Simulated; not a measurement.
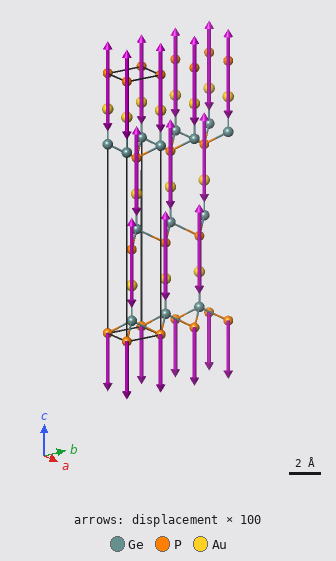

A relaxation of solid GePAu (a generated structure, set up in R3m) (coarse preliminary run). The starting structure is drawn; purple arrows show the displacements (the part carried along by the change of the cell is left out), magnified 100 times.

Style: ball-and-stick. Shown: the conventional cell (3 times the calculation's cell), repeated 1 × 3 × 1 with one cell outlined, slightly off an axis. Lengths and directions refer to the drawn axes.

These are results of DFT PBE, scalar-relativistic, plane waves, PAW, not measurements. (plane-wave cutoff 420 eV; k-point mesh 6 × 6 × 6; occupations gaussian; smearing width 0.1 eV; no spin polarisation; cell and atoms relaxed; force threshold 0.05 eV/Å; at most 80 steps)

> What did the optimiser do to the structure, and how much energy did it gain?

The energy falls by 24.6 meV per atom in 3 accepted moves (4 points after the start). Largest force component: 1.1 eV/Å at the start, 0.0047 eV/Å at the end. Pressure: 3.30 GPa at the start and −0.02 GPa at the end. The SCF was repeated once at an unchanged geometry on a basis and grid sized afresh for the cell, which shifted the energy by 0.2 meV per atom at most. The atom that moves furthest relative to the cell is the Au atom (0.046 Å along +c). Largest moves by element: Au 0.046 Å, P 0.039 Å, Ge 0.006 Å. Cell: a = b 3.571 → 3.645 Å (+2.1 %), c 17.562 → 17.638 Å (+0.4 %). Volume +4.7 %. Some distances before and after: Au–P 2.421 → 2.346 Å, Au–Ge 2.382 → 2.445 Å, Ge–P 2.314 → 2.369 Å. The space group stays R3m (No. 160).

Timing: the PBE cell relaxation behind this (3 atoms in its input) took 23 s (wall time) on one thread (processor not recorded). The program was a development build.
